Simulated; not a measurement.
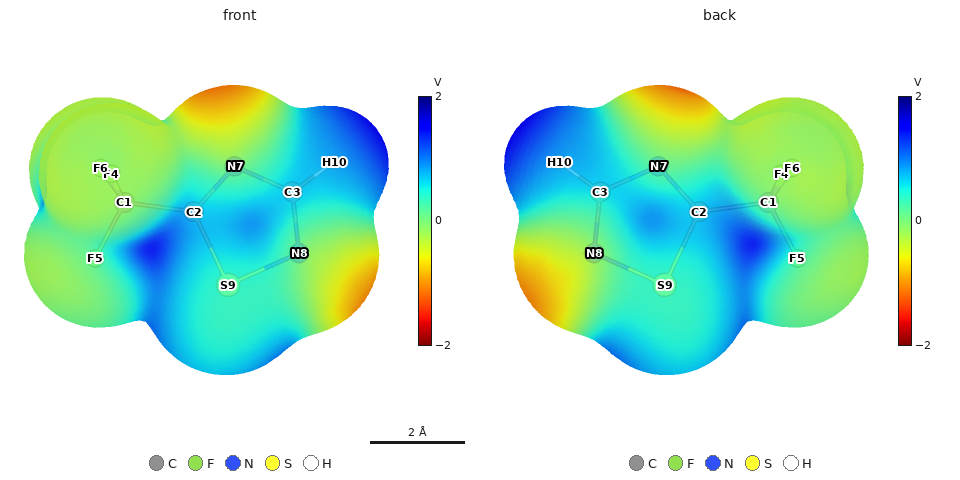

Figure. C3HF3N2S (SMILES FC(F)(F)c1ncns1). The molecular electrostatic potential painted on the density surface at 0.002 e/bohr³, seen from the front and from behind; the colour scale runs from red (negative) to blue (positive).

Geometry: PBE-D3(BJ)/def2-SVP.

Level of theory: isolated molecule in a Gaussian basis; Kohn-Sham density functional theory, functional PBE0.

```json
{"atom": "C", "x (Å)": "-0.2839", "y (Å)": "0.8266", "z (Å)": "-2.8464"}
{"atom": "C", "x (Å)": "0.3216", "y (Å)": "1.0724", "z (Å)": "-1.4836"}
{"atom": "C", "x (Å)": "0.5155", "y (Å)": "1.2942", "z (Å)": "0.6690"}
{"atom": "F", "x (Å)": "-0.7933", "y (Å)": "-0.4150", "z (Å)": "-2.9368"}
{"atom": "F", "x (Å)": "0.6707", "y (Å)": "0.9626", "z (Å)": "-3.7992"}
{"atom": "F", "x (Å)": "-1.2677", "y (Å)": "1.7052", "z (Å)": "-3.1088"}
{"atom": "N", "x (Å)": "-0.3482", "y (Å)": "1.0229", "z (Å)": "-0.3569"}
{"atom": "N", "x (Å)": "1.7926", "y (Å)": "1.5466", "z (Å)": "0.4117"}
{"atom": "S", "x (Å)": "2.0064", "y (Å)": "1.4540", "z (Å)": "-1.2431"}
{"atom": "H", "x (Å)": "0.1587", "y (Å)": "1.3051", "z (Å)": "1.7109"}
```

Question: Describe the electrostatic potential map.

Answer: The most negative region (about −1.1 V) lies over N7, the most positive (about +1.5 V) over C1 and H10. N7 is a likely acceptor of a hydrogen bond.

Run time: the run behind this (10 atoms in its input) took 2.8 s on 4 threads of Intel Xeon 6975P-C (Granite Rapids). The command was `dft run input.yaml --threads 4 --pin off --max-ram 7830MiB --events-out events.jsonl --progress --plain --runs-dir runs`. The host was shared, so the time is rough. The program was a development build.
